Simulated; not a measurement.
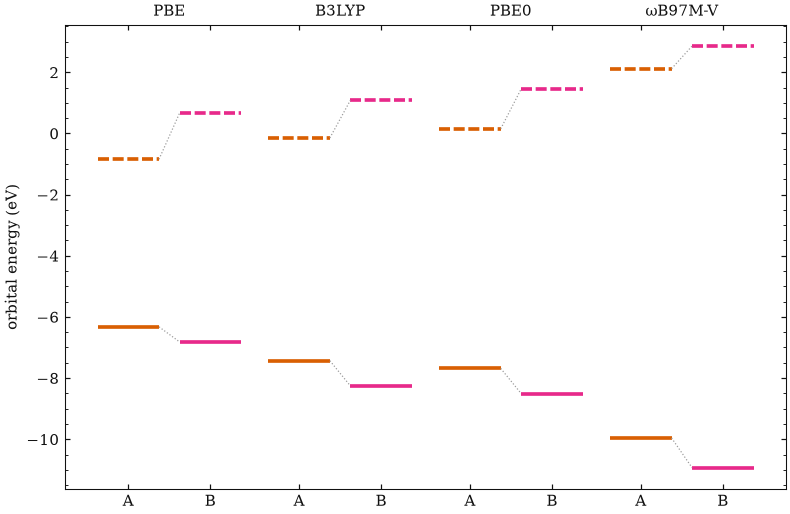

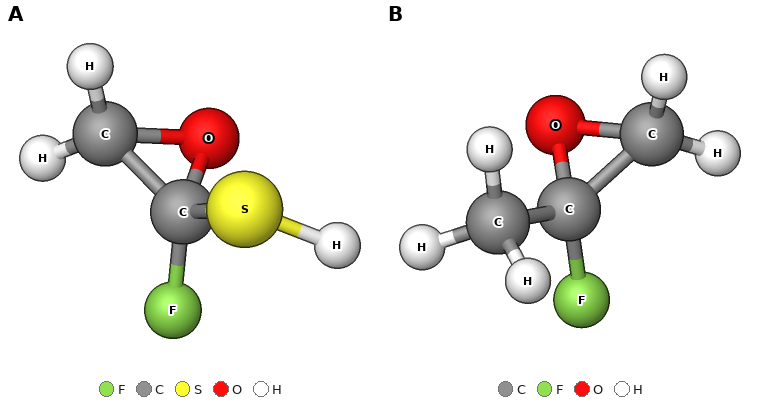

One change: A, C₂H₃FOS (SMILES F[C@]1(S)CO1), becomes B, C₃H₅FO (SMILES C[C@]1(F)CO1). SH on C is replaced by CH₃. HOMO (solid) and LUMO (dashed) computed in def2-TZVPP at PBE0-D4/def2-TZVP geometries, both minima by their frequencies, gas phase. Empty levels above zero depend strongly on the basis.

**What does the change do to HOMO and LUMO?**

PBE: the HOMO falls by 0.49 eV, the LUMO rises by 1.50 eV, and the separation goes from 5.48 to 7.48 eV. B3LYP: the HOMO falls by 0.82 eV, the LUMO rises by 1.23 eV, and the separation goes from 7.28 to 9.34 eV. PBE0: the HOMO falls by 0.82 eV, the LUMO rises by 1.31 eV, and the separation goes from 7.84 to 9.97 eV. ωB97M-V: the HOMO falls by 0.97 eV, the LUMO rises by 0.74 eV, and the separation goes from 12.07 to 13.79 eV.

**Do the functionals agree on the effect?**

They agree on the direction for both levels; the HOMO shift lies between −0.97 and −0.49 eV and the LUMO shift between 0.74 and 1.50 eV, while the separations themselves differ by up to 6.6 eV between functionals.
